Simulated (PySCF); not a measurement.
# C₄H₁₂FNSi₃: what the fields show

```yaml
atoms:
  - { symbol: C, position_ang: [-3.6046, -0.1708, -0.2175] }
  - { symbol: C, position_ang: [-2.3063, 0.5876, 0.0854] }
  - { symbol: C, position_ang: [-2.2767, 0.9171, 1.4905] }
  - { symbol: N, position_ang: [-2.2626, 1.1475, 2.6104] }
  - { symbol: C, position_ang: [-1.0644, -0.2373, -0.2737] }
  - { symbol: Si, position_ang: [0.5859, 0.7186, -0.1108] }
  - { symbol: Si, position_ang: [2.3507, -0.7594, -0.4402] }
  - { symbol: Si, position_ang: [4.4484, 0.0502, 0.0643] }
  - { symbol: F, position_ang: [4.3747, 1.6430, -0.2178] }
  - { symbol: H, position_ang: [-3.6704, -0.3811, -1.2832] }
  - { symbol: H, position_ang: [-4.4723, 0.4165, 0.0770] }
  - { symbol: H, position_ang: [-3.6262, -1.1137, 0.3263] }
  - { symbol: H, position_ang: [-2.2987, 1.5294, -0.4776] }
  - { symbol: H, position_ang: [-1.0418, -1.1268, 0.3597] }
  - { symbol: H, position_ang: [-1.1800, -0.5931, -1.2998] }
  - { symbol: H, position_ang: [0.5187, 1.8006, -1.1065] }
  - { symbol: H, position_ang: [0.6011, 1.3641, 1.2063] }
  - { symbol: H, position_ang: [2.1421, -1.9936, 0.3402] }
  - { symbol: H, position_ang: [2.3398, -1.2536, -1.8307] }
  - { symbol: H, position_ang: [5.5745, -0.3657, -0.7664] }
  - { symbol: H, position_ang: [4.8591, -0.0079, 1.4637] }
```

Geometry: GFN2-xTB.

Computed with PySCF 2.14.0, PBE0/pcSseg-1, SCF density, gas phase, non-relativistic.

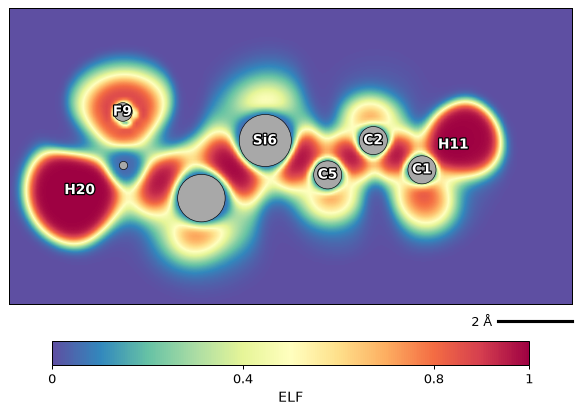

Figure 1. ELF on the plane of atoms C2, C5 and Si6. Grey discs cover the atomic cores.

Q: What do the fields say about this system?

A:
- Atoms in the plane: C, Si, F and H.
- C–Si (1.91 Å): the ELF peaks at about 0.95 between the atoms: localised, covalent bonding.
- C–H (1.09 Å): the ELF climbs to about 1 towards the hydrogen, as it does in any bond to H; a covalent bond by its length.
- C–C (1.53 Å): the ELF peaks at about 0.95 between the atoms, as expected for localised, covalent bonding.
- The ELF also peaks beside F9, away from the bonds: lone-pair regions.

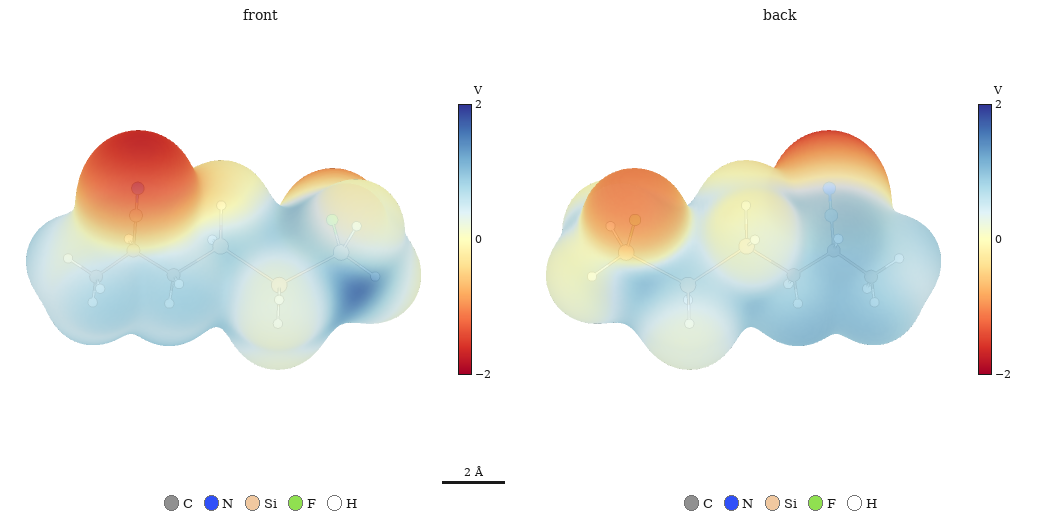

Figure 2. The molecular electrostatic potential painted on the density surface at 0.001 e/bohr³, seen from the front and from behind; red is negative and blue positive.

Q: Where is the surface potential most negative and most positive?

A: The most negative region (about −1.7 V, or −39 kcal/mol for a unit charge) lies over N4, the most positive (about +1.4 V, or +32 kcal/mol for a unit charge) over Si8. N4 is a likely acceptor of a hydrogen bond.

The PBE0/pcSseg-1 NMR shielding run behind this (21 atoms in its input) took 2 min on one thread of Arm Neoverse N1, with a peak memory of 1 GiB. The host was shared with other jobs.
